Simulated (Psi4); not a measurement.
# SVWN5/def2-TZVPPD run of [NO2]+ (SMILES O=[N+]=O)

What is the vertical singlet–triplet gap of [NO2]+ at SVWN5/def2-TZVPPD? 

The results are computed with Psi4 1.11.

## (1) The system as given

[NO2]+: 3 atoms, total charge +1, spin state singlet. As SMILES, `O=[N+]=O`. Geometry: relaxed at PBE0-D4/def2-TZVP.

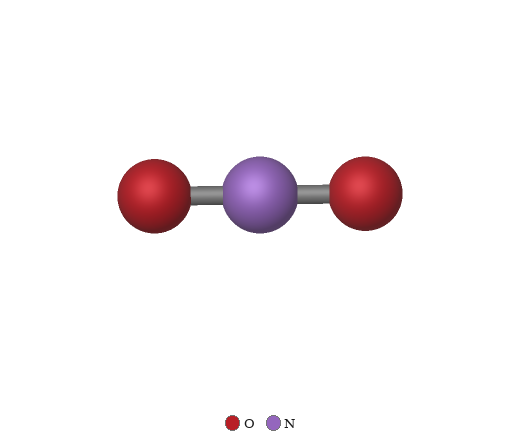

The structure, seen from a chosen angle (oxygen red, nitrogen purple).

## (2) The energy at SVWN5/def2-TZVPPD

The input, no2.xyz:

```xyz
3
NO2
O     -0.572980     0.927020    -0.209580
N     -0.000010    -0.000010     0.000000
O      0.572990    -0.927010     0.209580
```

The input, job.py:

```python
import psi4

psi4.set_memory('1600 MB')
psi4.set_num_threads(1)
psi4.set_output_file('no2.out', False)

with open('no2.xyz') as f:
    atoms = ''.join(f.readlines()[2:])
mol = psi4.geometry('1 1\n' + atoms + 'symmetry c1')

psi4.set_options({
    'basis': 'def2-TZVPPD',
    'puream': True,
    'e_convergence': 1e-09,
    'd_convergence': 1e-08,
    'scf_type': 'pk',
    'dft_radial_points': 99,
    'dft_spherical_points': 590,
})

e, wfn = psi4.energy('scf', dft_functional={"name": "SVWN5", "x_functionals": {"LDA_X": {}}, "c_functionals": {"LDA_C_VWN": {}}}, return_wfn=True)
psi4.oeprop(wfn, 'QUADRUPOLE', 'WIBERG_LOWDIN_INDICES', 'DIPOLE', title='SCF')
print(f'total energy {e:.8f} hartree = {e * 27.211386:.5f} eV')
```

Started as:

```bash
$ python job.py
```

no2.out:

```text
Psi4 1.11 release

   => Loading Basis Set <=

    Name: DEF2-TZVPPD
    Role: ORBITAL
    Keyword: BASIS

         ---------------------------------------------------------
                                   SCF
                              RKS Reference
                        1 Threads,   1525 MiB Core
         ---------------------------------------------------------

  ==> Geometry <==

    Molecular point group: c1
    Full point group: C1

    Geometry (in Angstrom), charge = 1, multiplicity = 1:

       Center              X                  Y                   Z               Mass
    ------------   -----------------  -----------------  -----------------  -----------------
         O           -0.000014359987     0.000000640109     1.109772783205    15.994914619570
         N           -0.000014359987     0.000000640109    -0.000003328541    14.003074004430
         O            0.000026931729    -0.000001200506    -1.109769869166    15.994914619570

  Running in c1 symmetry.

  Rotational constants: A = 4052474662.92454  B =      0.42788  C =      0.42788 [cm^-1]
  Rotational constants: A = 121490134018086.81250  B =  12827.38939  C =  12827.38939 [MHz]
  Nuclear repulsion =   68.664162171166481

  Charge       = 1
  Multiplicity = 1
  Electrons    = 22
  Nalpha       = 11
  Nbeta        = 11

  ==> Algorithm <==

  SCF Algorithm Type is PK.
  DIIS enabled.
  MOM disabled.
  Fractional occupation disabled.
  Guess Type is SAD.
  Energy threshold   = 1.00e-09
  Density threshold  = 1.00e-08
  Integral threshold = 1.00e-12

  ==> Primary Basis <==

  Basis Set: DEF2-TZVPPD
    Blend: DEF2-TZVPPD
    Number of shells: 41
    Number of basis functions: 117
    Number of Cartesian functions: 135
    Spherical Harmonics?: true
    Max angular momentum: 3

  ==> DFT Potential <==

   => LibXC <=

    Version 7.1.2

   => Composite Functional: SVWN5 <=

    Slater exchange
    Vosko, Wilk & Nusair (VWN5)

    Deriv               =              1
    GGA                 =          FALSE
    Meta                =          FALSE

    Exchange Hybrid     =          FALSE
    MP2 Hybrid          =          FALSE

   => Exchange Functionals <=

    1.0000         XC_LDA_X

   => Correlation Functionals <=

    1.0000     XC_LDA_C_VWN

   => LibXC Density Thresholds  <==

    XC_LDA_C_VWN:  1.00E-15
    XC_LDA_X:  1.00E-15

   => Molecular Quadrature <=

    Radial Scheme          =       TREUTLER
    Pruning Scheme         =           NONE
    Nuclear Scheme         =       TREUTLER

    Blocking Scheme        =         OCTREE
    BS radius alpha        =              1
    Pruning alpha          =              1
    Radial Points          =             99
    Spherical Points       =            590
    Total Points           =         171848
    Total Blocks           =           1325
    Max Points             =            256
    Max Functions          =            116
    Weights Tolerance      =       1.00E-15

  ==> Integral Setup <==

  Using in-core PK algorithm.
   Calculation information:
      Number of atoms:                   3
      Number of AO shells:              41
      Number of primitives:             68
      Number of atomic orbitals:       135
      Number of basis functions:       117

      Integral cutoff                 1.00e-12
      Number of threads:                 1

  Performing in-core PK
  Using 47658312 doubles for integral storage.
  We computed 362575 shell quartets total.
  Whereas there are 371091 unique shell quartets.

  ==> DiskJK: Disk-Based J/K Matrices <==

    J tasked:                  Yes
    K tasked:                   No
    wK tasked:                  No
    Memory [MiB]:             1029
    Schwarz Cutoff:          1E-12

  Cached 50.0% of DFT collocation blocks in 0.063 [GiB].

  Minimum eigenvalue in the overlap matrix is 4.5847899212E-05.
  Reciprocal condition number of the overlap matrix is 6.1477810673E-06.
    Using symmetric orthogonalization.

  ==> Pre-Iterations <==

  SCF Guess: Superposition of Atomic Densities via on-the-fly atomic UHF (no occupation information).

   -------------------------
    Irrep   Nso     Nmo
   -------------------------
     A        117     117
   -------------------------
    Total     117     117
   -------------------------

  ==> Iterations <==

                        Total Energy        Delta E     RMS |[F,P]|

   @RKS iter SAD:  -203.85439129006269   -2.03854e+02   0.00000e+00
   @RKS iter   1:  -203.29938428501811    5.55007e-01   3.53898e-03 DIIS/ADIIS
   @RKS iter   2:  -203.08346887752140    2.15915e-01   7.87653e-03 DIIS/ADIIS
   @RKS iter   3:  -203.35239860835401   -2.68930e-01   5.33999e-04 DIIS/ADIIS
   @RKS iter   4:  -203.35352640726572   -1.12780e-03   1.42053e-04 DIIS/ADIIS
   @RKS iter   5:  -203.35362844212435   -1.02035e-04   1.37602e-05 DIIS
   @RKS iter   6:  -203.35362828973692    1.52387e-07   1.42541e-05 DIIS
   @RKS iter   7:  -203.35362917801564   -8.88279e-07   4.73839e-06 DIIS
   @RKS iter   8:  -203.35362928804534   -1.10030e-07   1.13732e-07 DIIS
   @RKS iter   9:  -203.35362928810255   -5.72129e-11   2.76837e-09 DIIS
  Energy and wave function converged.

  ==> Post-Iterations <==

   Electrons on quadrature grid:
      Ntotal   =   21.9999999945 ; deviation = -5.545e-09

    Orbital Energies [Eh]
    ---------------------

    Doubly Occupied:

       1A    -19.125731     2A    -19.125662     3A    -14.508850
       4A     -1.618066     5A     -1.522385     6A     -0.935776
       7A     -0.935776     8A     -0.933018     9A     -0.880350
      10A     -0.725293    11A     -0.725293

    Virtual:

      12A     -0.447710    13A     -0.447710    14A     -0.315794
      15A     -0.139226    16A     -0.133952    17A     -0.133952
      18A     -0.114706    19A     -0.076247    20A     -0.054633
      21A     -0.054633    22A     -0.025395    23A     -0.025395
      24A      0.012558    25A      0.079252    26A      0.129753
      27A      0.132415    28A      0.139379    29A      0.139379
      30A      0.157389    31A      0.157389    32A      0.172628
      33A      0.172628    34A      0.189168    35A      0.189168
      36A      0.307682    37A      0.307682    38A      0.339712
      39A      0.353151    40A      0.353556    41A      0.353556
      42A      0.392460    43A      0.441913    44A      0.634704
      45A      0.640179    46A      0.666797    47A      0.666797
      48A      0.709196    49A      0.709196    50A      0.722800
      51A      0.722800    52A      0.923281    53A      0.923281
      54A      0.926505    55A      1.094247    56A      1.219339
      57A      1.219339    58A      1.438311    59A      1.438311
      60A      1.459380    61A      1.459380    62A      1.677139
      63A      1.677139    64A      1.800966    65A      1.880464
      66A      1.904159    67A      1.998996    68A      2.185591
      69A      2.185591    70A      2.487760    71A      2.487760
      72A      2.758833    73A      2.921457    74A      2.924320
      75A      2.924320    76A      3.088702    77A      3.216440
      78A      3.216440    79A      3.258216    80A      3.258216
      81A      3.722800    82A      3.722800    83A      3.928388
      84A      3.944711    85A      3.944711    86A      4.008429
      87A      4.008429    88A      4.014126    89A      4.563352
      90A      4.563352    91A      4.655863    92A      4.655863
      93A      4.758594    94A      4.758594    95A      5.136148
      96A      5.400817    97A      5.545953    98A      5.545953
      99A      5.717754   100A      5.782824   101A      5.782824
     102A      5.846861   103A      5.846861   104A      5.864779
     105A      5.864779   106A      5.964939   107A      5.964939
     108A      6.515194   109A      6.757284   110A      6.757284
     111A      7.319872   112A      7.319872   113A      7.343302
     114A      8.581956   115A     32.621065   116A     43.773302
     117A     44.905371

    Final Occupation by Irrep:
              A
    DOCC [    11 ]
    NA   [    11 ]
    NB   [    11 ]

  @RKS Final Energy:  -203.35362928810255

   => Energetics <=

    Nuclear Repulsion Energy =             68.6641621711664811
    One-Electron Energy =                -406.8881022462387023
    Two-Electron Energy =                 156.9754633122090013
    DFT Exchange-Correlation Energy =     -22.1051525252393262
    Empirical Dispersion Energy =           0.0000000000000000
    VV10 Nonlocal Energy =                  0.0000000000000000
    Total Energy =                       -203.3536292881025531

Computation Completed

Properties will be evaluated at   0.000000,   0.000000,   0.000000 [a0]

Properties computed using the SCF density matrix

 Multipole Moments:

 ------------------------------------------------------------------------------------
     Multipole            Electronic (a.u.)      Nuclear  (a.u.)        Total (a.u.)
 ------------------------------------------------------------------------------------

 L = 1.  Multiply by 2.5417464519 to convert [e a0] to [Debye]
 Dipole X            :         -0.0000112            0.0000001           -0.0000111
 Dipole Y            :          0.0000005           -0.0000000            0.0000005
 Dipole Z            :         -0.0000151            0.0000000           -0.0000151
 Magnitude           :                                                    0.0000188

 ------------------------------------------------------------------------------------

	total time  =          6 seconds =       0.10 minutes

Properties will be evaluated at   0.000000,   0.000000,   0.000000 [a0]

Properties computed using the SCF density matrix

 Multipole Moments:

 ------------------------------------------------------------------------------------
     Multipole            Electronic (a.u.)      Nuclear  (a.u.)        Total (a.u.)
 ------------------------------------------------------------------------------------

 L = 1.  Multiply by 2.5417464519 to convert [e a0] to [Debye]
 Dipole X            :         -0.0000112            0.0000001           -0.0000111
 Dipole Y            :          0.0000005           -0.0000000            0.0000005
 Dipole Z            :         -0.0000151            0.0000000           -0.0000151
 Magnitude           :                                                    0.0000188

 L = 2.  Multiply by 1.3450342976 to convert [e a0^2] to [Debye ang]
 Quadrupole XX       :         -9.3671861            0.0000000           -9.3671861
 Quadrupole XY       :          0.0000000           -0.0000000           -0.0000000
 Quadrupole XZ       :          0.0012810           -0.0013091           -0.0000281
 Quadrupole YY       :         -9.3671861            0.0000000           -9.3671861
 Quadrupole YZ       :         -0.0000571            0.0000584            0.0000013
 Quadrupole ZZ       :        -78.2258470           70.3695407           -7.8563063
 Traceless XX        :         22.9528869          -23.4565135           -0.5036266
 Traceless YY        :         22.9528870          -23.4565136           -0.5036266
 Traceless ZZ        :        -45.9057739           46.9130271            1.0072532

 ------------------------------------------------------------------------------------

  Wiberg Bond Indices using Orthogonal Lowdin Orbitals:

  Irrep: 1 Size: 3 x 3

                 1                   2                   3

    1     0.00000000000000     3.09341952443462     0.78090727176104
    2     3.09341952443462     0.00000000000000     3.09343927574821
    3     0.78090727176104     3.09343927574821     0.00000000000000

  Atomic Valences:

 #  #
 Irrep: 1
      1:    3.874326796195666
      2:    6.186858800182835
      3:    3.874346547509258
```

The script printed:

```text
total energy -203.35362929 hartree = -5533.53410 eV
```

Run time: 6.9 s. Hardware: 1 thread of Intel Xeon 6975P-C (Granite Rapids), shared host; peak memory 0.63 GiB.

(Part 1 of 2 ends here.)
